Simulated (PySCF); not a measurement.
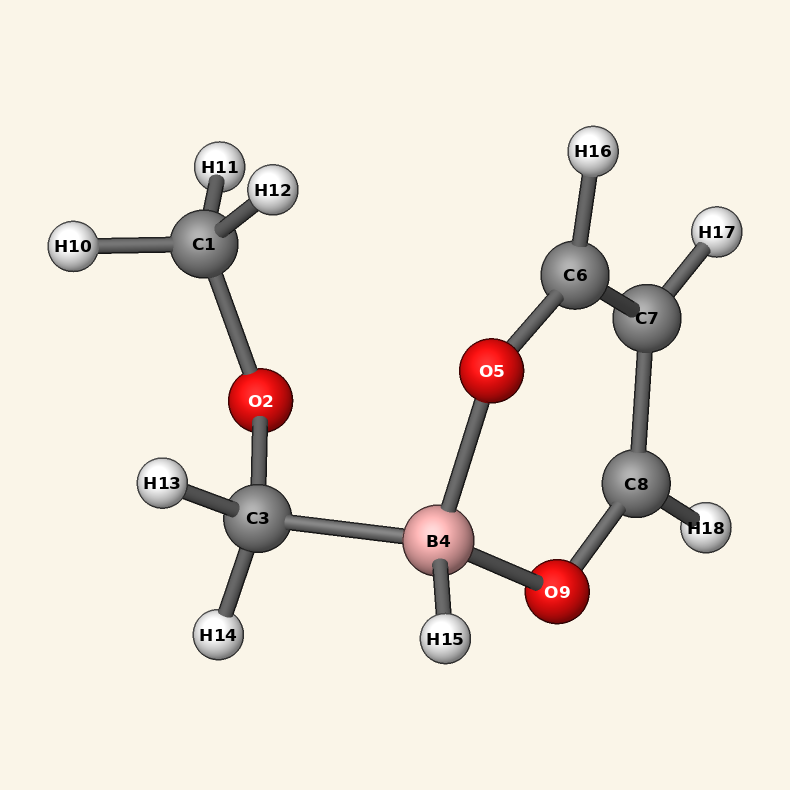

The questions are on isotropic NMR shieldings of the C atoms. Geometry: an image of a reaction path computed with GFN2-xTB, not a minimum. Level of theory: GIAO PBE0/pcSseg-1 NMR shielding, non-relativistic, gas phase (PySCF 2.14.0).

List the isotropic NMR shieldings of the C atoms.

```
atom  σ (ppm)
  C1    124.7
  C3    110.0
  C6     −2.3
  C7     79.5
  C8     −3.1
```

The PBE0/pcSseg-1 NMR shielding run behind this (18 atoms in its input) took 83 s on one thread (processor not recorded).
